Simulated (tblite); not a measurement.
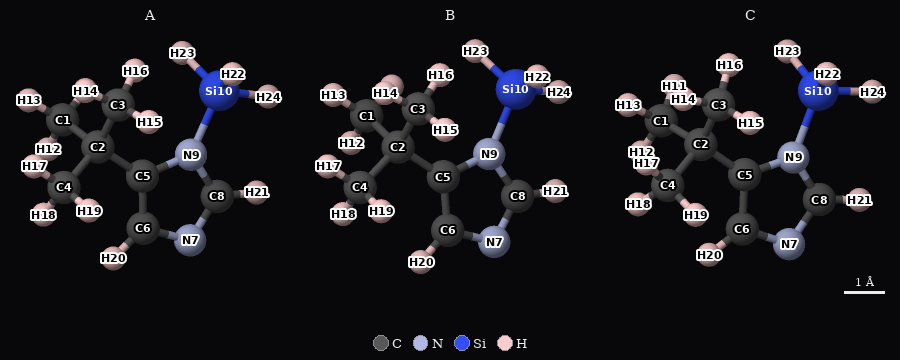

3 geometries from one relaxation of C7H14N2Si, in shuffled order. A ball-and-stick model, seen at a tilt.

All numbers below come from GFN2-xTB geometry optimisation, gas phase in tblite. 

### Put them in the order of the run, from the start to the converged end.

C, A, B. They are steps 0, 35, 118, at +0.869 eV, +0.028 eV relative to the last. After 118 geometry steps the energy has fallen by 0.869 eV. The largest move after the best rigid fit is that of H24, 0.63 Å. Largest moves by element: H 0.63 Å, C 0.20 Å, Si 0.17 Å, N 0.16 Å. Near-neighbour distances that change, for instance: N7–C8 1.351 → 1.291 Å, C1–H13 1.146 → 1.088 Å, C1–C2 1.483 → 1.535 Å, C2–C5 1.464 → 1.503 Å. Bond angles that change, for instance: C5–N9–Si10 126.1° → 134.8°, H11–C1–H12 114.9° → 108.3°, C1–C2–C5 116.3° → 109.7°. Among other motions, torsion angles change about C2–C4 by about 20°.

Timing: the GFN2-xTB geometry optimisation behind this (24 atoms in its input) needed 2.1 s of wall time on one thread of Arm Neoverse N1, with a peak memory of 0.18 GiB. The host was shared with other jobs, which can slow a run.
